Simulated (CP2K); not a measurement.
# C2H3N (isocyanomethane): a chain of runs

We compute energy and forces (r2SCAN/pcseg-1), then energy and forces (r2SCAN/pcseg-1), then energy and gradient (r2SCAN/pcseg-1) of C2H3N (isocyanomethane). The setting varied is the grid backend. 

Program for the calculation: CP2K 2026.2.

### Step 1. The system as given

C2H3N has 6 atoms, charge 0, and is taken as a singlet. As SMILES, `[C-]#[N+]C`. Geometry: relaxed at GFN2-xTB.

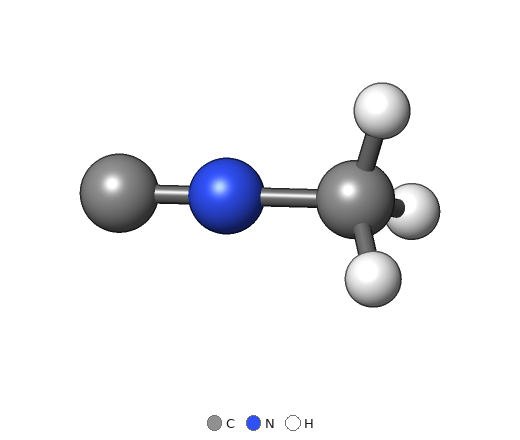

The structure, seen from a chosen angle (carbon grey, nitrogen blue, hydrogen white).

### Step 2. Energy and gradient at r2SCAN/pcseg-1 (grid backend REFERENCE) (run 1)

Contents of job.inp:

```
&global
  project_name job
  run_type ENERGY_FORCE
  print_level MEDIUM
  &grid
    backend REFERENCE
  &end grid
&end global

&force_eval
  method QUICKSTEP
  &dft
    basis_set_file_name ./pcseg_1.basis
    potential_file_name POTENTIAL
    ! Quickstep
    &qs
      method GAPW
      eps_default 1.0E-10
    &end qs
    &mgrid
      cutoff 280
      rel_cutoff 50
      ngrids 4
    &end mgrid
    &poisson
      periodic NONE
      poisson_solver MULTIPOLE
    &end poisson
    ! self-consistent field
    &scf
      scf_guess ATOMIC
      eps_scf 1.0E-06
      max_scf 80
      added_mos 10
      &diagonalization
        algorithm STANDARD
      &end diagonalization
      &mixing
        method PULAY_MIXING
        alpha 0.2
        nbuffer 4
      &end mixing
    &end scf
    &xc
      &xc_functional
        &mgga_x_r2scan
        &end mgga_x_r2scan
        &mgga_c_r2scan
        &end mgga_c_r2scan
      &end xc_functional
    &end xc
    &print
      &moments
        periodic F
        reference COM
        max_moment 1
      &end moments
      &mo ON
        energies T
        occupation_numbers T
        ndigits 6
        &each
          qs_scf 0
        &end each
        add_last NUMERIC
      &end mo
      &hirshfeld OFF
      &end hirshfeld
    &end print
  &end dft
  ! structure
  &subsys
    ! vacuum box
    &cell
      abc 8.9 9.9 8.8
      periodic NONE
    &end cell
    &coord
      C      0.795140    -1.710370     0.877810
      N      0.349100    -0.756470     0.387710
      C     -0.182290     0.392490    -0.201380
      H     -1.130340     0.148150    -0.683830
      H      0.517240     0.775730    -0.946310
      H     -0.348860     1.150470     0.566000
    &end coord
    &topology
      &center_coordinates
      &end center_coordinates
    &end topology
    &kind C
      basis_set pcseg-1
      potential ALL
    &end kind
    &kind N
      basis_set pcseg-1
      potential ALL
    &end kind
    &kind H
      basis_set pcseg-1
      potential ALL
    &end kind
  &end subsys
  ! extra output
  &print
    &forces ON
    &end forces
  &end print
&end force_eval
```

Run with:

```console
OMP_NUM_THREADS=1 cp2k.psmp job.inp > job.out
```

The log of the run:

```text
CP2K| version string:                                       CP2K version 2026.2
[...]
 GLOBAL| Method name                                                        CP2K
[...]
 GLOBAL| Run type                                                   ENERGY_FORCE
[...]
 DFT| Spin restricted Kohn-Sham (RKS) calculation                            RKS
 DFT| Multiplicity                                                             1
[...]
 DFT| Charge                                                                   0
[...]
 FUNCTIONAL| MGGA_X_R2SCAN:
[...]
 FUNCTIONAL| MGGA_C_R2SCAN:
[...]
 QS| Method:                                                                GAPW
[...]
 QS| Density cutoff [a.u.]:                                                140.0
[...]
 QS| Relative density cutoff [a.u.]:                                        25.0
[...]
                             - Atoms:                                          6
[...]
                             - Spherical basis functions:                     57
[...]
 Number of electrons:                                                         22
[...]
     1 NoMix/Diag. 0.20E+00    0.9     0.50341071      -133.0299535334 -1.33E+02
[...]
    21 Pulay/Diag. 0.20E+00    0.9     0.00000056      -132.6047486995 -3.04E-07
  *** SCF run converged in    21 steps ***
[...]
  Overlap energy of the core charge distribution:               0.00002696558192
  Self energy of the core charge distribution:               -110.25649185789518
  Core Hamiltonian energy:                                    -20.52914371415415
  Hartree energy:                                              42.28429212582705
  Exchange-correlation energy:                                 -7.61198675260359
[...]
 ENERGY| Total FORCE_EVAL ( QS ) energy [hartree]           -132.604748201223742
[...]
```

Wall time 21 s (1 thread of AMD EPYC 9R14 (Zen 4), shared host); peak memory 0.64 GiB.

### Step 3. Energy and gradient at r2SCAN/pcseg-1 (grid backend CPU) (run 2)

Contents of run.inp:

```
&GLOBAL
  PROJECT run
  RUN_TYPE ENERGY_FORCE
  PRINT_LEVEL MEDIUM
  &GRID
    BACKEND CPU
  &END GRID
&END GLOBAL

&FORCE_EVAL
  METHOD QS
  &DFT
    BASIS_SET_FILE_NAME ./pcseg_1.basis
    POTENTIAL_FILE_NAME POTENTIAL
    &QS
      METHOD GAPW
      EPS_DEFAULT 1.0E-10
    &END QS
    &MGRID
      CUTOFF 280
      REL_CUTOFF 50
      NGRIDS 4
    &END MGRID
    &POISSON
      PERIODIC NONE
      POISSON_SOLVER MULTIPOLE
    &END POISSON
    &SCF
      SCF_GUESS ATOMIC
      EPS_SCF 1.0E-06
      MAX_SCF 80
      ADDED_MOS 10
      &DIAGONALIZATION
        ALGORITHM STANDARD
      &END DIAGONALIZATION
      &MIXING
        METHOD PULAY_MIXING
        ALPHA 0.2
        NBUFFER 4
      &END MIXING
    &END SCF
    &XC
      &XC_FUNCTIONAL
        &MGGA_X_R2SCAN
        &END MGGA_X_R2SCAN
        &MGGA_C_R2SCAN
        &END MGGA_C_R2SCAN
      &END XC_FUNCTIONAL
    &END XC
    &PRINT
      &MOMENTS
        PERIODIC F
        REFERENCE COM
        MAX_MOMENT 1
      &END MOMENTS
      &MO ON
        ENERGIES T
        OCCUPATION_NUMBERS T
        NDIGITS 6
        &EACH
          QS_SCF 0
        &END EACH
        ADD_LAST NUMERIC
      &END MO
      &HIRSHFELD OFF
      &END HIRSHFELD
    &END PRINT
  &END DFT
  &SUBSYS
    &CELL
      ABC 8.9 9.9 8.8
      PERIODIC NONE
    &END CELL
    &COORD
      C      0.795140    -1.710370     0.877810
      N      0.349100    -0.756470     0.387710
      C     -0.182290     0.392490    -0.201380
      H     -1.130340     0.148150    -0.683830
      H      0.517240     0.775730    -0.946310
      H     -0.348860     1.150470     0.566000
    &END COORD
    &TOPOLOGY
      &CENTER_COORDINATES
      &END CENTER_COORDINATES
    &END TOPOLOGY
    &KIND C
      BASIS_SET pcseg-1
      POTENTIAL ALL
    &END KIND
    &KIND N
      BASIS_SET pcseg-1
      POTENTIAL ALL
    &END KIND
    &KIND H
      BASIS_SET pcseg-1
      POTENTIAL ALL
    &END KIND
  &END SUBSYS
  &PRINT
    &FORCES ON
    &END FORCES
  &END PRINT
&END FORCE_EVAL
```

Run with:

```console
OMP_NUM_THREADS=1 cp2k.psmp run.inp > run.out
```

The log of the run:

```text
CP2K| version string:                                       CP2K version 2026.2
[...]
 GLOBAL| Method name                                                        CP2K
[...]
 GLOBAL| Run type                                                   ENERGY_FORCE
[...]
 DFT| Spin restricted Kohn-Sham (RKS) calculation                            RKS
 DFT| Multiplicity                                                             1
[...]
 DFT| Charge                                                                   0
[...]
 FUNCTIONAL| MGGA_X_R2SCAN:
[...]
 FUNCTIONAL| MGGA_C_R2SCAN:
[...]
 QS| Method:                                                                GAPW
[...]
 QS| Density cutoff [a.u.]:                                                140.0
[...]
 QS| Relative density cutoff [a.u.]:                                        25.0
[...]
                             - Atoms:                                          6
[...]
                             - Spherical basis functions:                     57
[...]
 Number of electrons:                                                         22
[...]
     1 NoMix/Diag. 0.20E+00    0.8     0.50341071      -133.0299535334 -1.33E+02
[...]
    21 Pulay/Diag. 0.20E+00    0.9     0.00000056      -132.6047486995 -3.04E-07
  *** SCF run converged in    21 steps ***
[...]
  Overlap energy of the core charge distribution:               0.00002696558192
  Self energy of the core charge distribution:               -110.25649185789518
  Core Hamiltonian energy:                                    -20.52914371415415
  Hartree energy:                                              42.28429212582705
  Exchange-correlation energy:                                 -7.61198675260359
[...]
 ENERGY| Total FORCE_EVAL ( QS ) energy [hartree]           -132.604748201223742
[...]
```

Run time: 20 s. Hardware: 1 thread of AMD EPYC 9R14 (Zen 4), shared host; peak memory 0.64 GiB.

### Step 4. Energy and gradient at r2SCAN/pcseg-1 (grid backend DGEMM) (run 3)

Contents of run.inp:

```
&GLOBAL
    PROJECT_NAME run
    RUN_TYPE ENERGY_FORCE
    PRINT_LEVEL MEDIUM
    &GRID
        BACKEND DGEMM
    &END GRID
&END GLOBAL

&FORCE_EVAL
    METHOD Quickstep
    &DFT
        BASIS_SET_FILE_NAME ./pcseg_1.basis
        POTENTIAL_FILE_NAME POTENTIAL
        CHARGE 0
        MULTIPLICITY 1
        &QS
            METHOD GAPW
            EPS_DEFAULT 1.0E-10
        &END QS
        &MGRID
            CUTOFF 280
            REL_CUTOFF 50
            NGRIDS 4
        &END MGRID
        &POISSON
            PERIODIC NONE
            POISSON_SOLVER MULTIPOLE
        &END POISSON
        &SCF
            SCF_GUESS ATOMIC
            EPS_SCF 1.0E-06
            MAX_SCF 80
            ADDED_MOS 10
            &DIAGONALIZATION
                ALGORITHM STANDARD
            &END DIAGONALIZATION
            &MIXING
                METHOD PULAY_MIXING
                ALPHA 0.2
                NBUFFER 4
            &END MIXING
        &END SCF
        &XC
            &XC_FUNCTIONAL
                &MGGA_X_R2SCAN
                &END MGGA_X_R2SCAN
                &MGGA_C_R2SCAN
                &END MGGA_C_R2SCAN
            &END XC_FUNCTIONAL
        &END XC
        &PRINT
            &MOMENTS
                PERIODIC F
                REFERENCE COM
                MAX_MOMENT 1
            &END MOMENTS
            &MO ON
                ENERGIES T
                OCCUPATION_NUMBERS T
                NDIGITS 6
                &EACH
                    QS_SCF 0
                &END EACH
                ADD_LAST NUMERIC
            &END MO
            &HIRSHFELD OFF
            &END HIRSHFELD
        &END PRINT
    &END DFT
    &SUBSYS
        &CELL
            ABC [angstrom] 8.9 9.9 8.8
            PERIODIC NONE
        &END CELL
        &COORD
            C      0.795140    -1.710370     0.877810
            N      0.349100    -0.756470     0.387710
            C     -0.182290     0.392490    -0.201380
            H     -1.130340     0.148150    -0.683830
            H      0.517240     0.775730    -0.946310
            H     -0.348860     1.150470     0.566000
        &END COORD
        &TOPOLOGY
            &CENTER_COORDINATES
            &END CENTER_COORDINATES
        &END TOPOLOGY
        &KIND C
            BASIS_SET pcseg-1
            POTENTIAL ALL
        &END KIND
        &KIND N
            BASIS_SET pcseg-1
            POTENTIAL ALL
        &END KIND
        &KIND H
            BASIS_SET pcseg-1
            POTENTIAL ALL
        &END KIND
    &END SUBSYS
    &PRINT
        &FORCES ON
        &END FORCES
    &END PRINT
&END FORCE_EVAL
```

Run with:

```console
OMP_NUM_THREADS=1 cp2k.psmp run.inp > run.out
```

The log of the run:

```text
CP2K| version string:                                       CP2K version 2026.2
[...]
 GLOBAL| Method name                                                        CP2K
[...]
 GLOBAL| Run type                                                   ENERGY_FORCE
[...]
 DFT| Spin restricted Kohn-Sham (RKS) calculation                            RKS
 DFT| Multiplicity                                                             1
[...]
 DFT| Charge                                                                   0
[...]
 FUNCTIONAL| MGGA_X_R2SCAN:
[...]
 FUNCTIONAL| MGGA_C_R2SCAN:
[...]
 QS| Method:                                                                GAPW
[...]
 QS| Density cutoff [a.u.]:                                                140.0
[...]
 QS| Relative density cutoff [a.u.]:                                        25.0
[...]
                             - Atoms:                                          6
[...]
                             - Spherical basis functions:                     57
[...]
 Number of electrons:                                                         22
[...]
     1 NoMix/Diag. 0.20E+00    0.9     0.50341071      -133.0299535387 -1.33E+02
[...]
    21 Pulay/Diag. 0.20E+00    0.9     0.00000056      -132.6047487053 -3.05E-07
  *** SCF run converged in    21 steps ***
[...]
  Overlap energy of the core charge distribution:               0.00002696558192
  Self energy of the core charge distribution:               -110.25649185789518
  Core Hamiltonian energy:                                    -20.52914371334708
  Hartree energy:                                              42.28429212444919
  Exchange-correlation energy:                                 -7.61198675865095
[...]
 ENERGY| Total FORCE_EVAL ( QS ) energy [hartree]           -132.604748207042348
[...]
```

It took 21 s on 1 thread of AMD EPYC 9R14 (Zen 4), shared host; peak memory 0.63 GiB.

### Step 5. Outcome

| quantity | value |
| --- | --- |
| run 1, r2SCAN/pcseg-1: total energy | -132.60475 Eh |
| run 1, r2SCAN/pcseg-1: dipole moment | 3.91 D |
| run 1, r2SCAN/pcseg-1: HOMO energy | -7.34 eV |
| run 1, r2SCAN/pcseg-1: LUMO energy | 0.12 eV |
| run 1, r2SCAN/pcseg-1: HOMO–LUMO gap | 7.46 eV |
| run 1, r2SCAN/pcseg-1: largest force on an atom | 1.822 eV/Å |

**Reading.** The largest force (run 1, r2SCAN/pcseg-1) is 1.82 eV/Å: the shape isn't a stationary point for this species at this level. The largest force (run 3, r2SCAN/pcseg-1) is 1.82 eV/Å: the shape isn't a stationary point for this species at this level. The largest force (run 2, r2SCAN/pcseg-1) is 1.82 eV/Å: the shape isn't a stationary point for this species at this level.
